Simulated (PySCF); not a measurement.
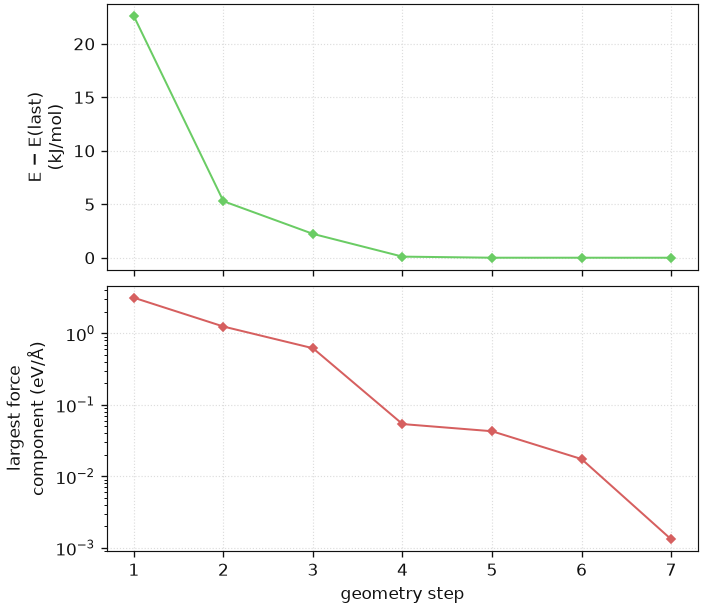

History of a geometry optimisation. The start has point group C2v.

The run: ReF5 molecule, by RKS-based PBE0, Re def2-SVP with ECP60, F def2-SVP; non-relativistic Hamiltonian with scalar-relativistic core potentials; density fitting in PySCF.

Q: How did the optimisation end?

A: The optimisation met its thresholds at geometry 7, counting the start as the first. The energy fell by about 23 kJ/mol from the first step to the last. The largest force component goes from about 3.2 eV/Å at the start to 1.3 × 10⁻³ eV/Å at the end.

Cost: the PySCF run behind this (6 atoms in its input) took 12 s of wall time on 4 threads (processor not recorded).
